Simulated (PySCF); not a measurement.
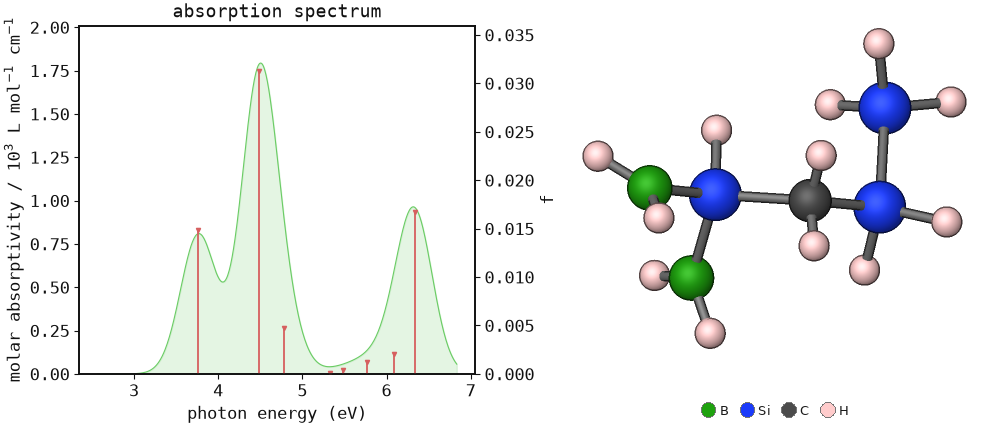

Computed absorption of CH₁₂B₂Si₃, SMILES B[SiH](B)C[SiH2][SiH3]. Vertical TDDFT excitations, ωB97X-D/def2-SVPD, PySCF 2.14.0, at a GFN2-xTB geometry (no frequency check), gas phase. The lowest 8 singlet states are shown; each is broadened by a Gaussian of 1/e half-width 0.30 eV. Sticks give oscillator strengths (right axis).

> Which of the computed transitions is the brightest, and what character does the calculation give it?

S2 at 4.49 eV (276 nm), f = 0.031, mixed, the largest part being HOMO−2 → LUMO (28 %).

> Where is the maximum of the broadened curve, and how high is it?

At about 4.5 eV (275 nm), with ε near 1800 L mol⁻¹ cm⁻¹.

> List the transitions behind the spectrum.

| state | E (eV) | λ (nm) | f | main character |
| --- | --- | --- | --- | --- |
| S1 | 3.77 | 329 | 0.015 | HOMO → LUMO (82 %) |
| S2 | 4.49 | 276 | 0.031 | HOMO−2 → LUMO (28 %) |
| S3 | 4.78 | 259 | 0.005 | HOMO−3 → LUMO (46 %) |
| S4 | 5.33 | 233 | 0.000 | HOMO → LUMO+1 (58 %) |
| S5 | 5.49 | 226 | 0.000 | HOMO−7 → LUMO (58 %) |
| S6 | 5.77 | 215 | 0.001 | HOMO−1 → LUMO (36 %) |
| S7 | 6.08 | 204 | 0.002 | HOMO−9 → LUMO (41 %) |
| S8 | 6.33 | 196 | 0.017 | HOMO−4 → LUMO (37 %) |

Caveats: the tight-binding geometry is rougher than a DFT one and adds to the error; one conformer of a flexible molecule; core orbitals are frozen in the response.

Cost: the TDDFT wB97X-D/def2-SVPD run behind this (18 atoms in its input) took 52 s of wall time on one thread of Arm Neoverse V1, with a peak memory of 1.1 GiB. The host was shared with other jobs, which can slow a run.
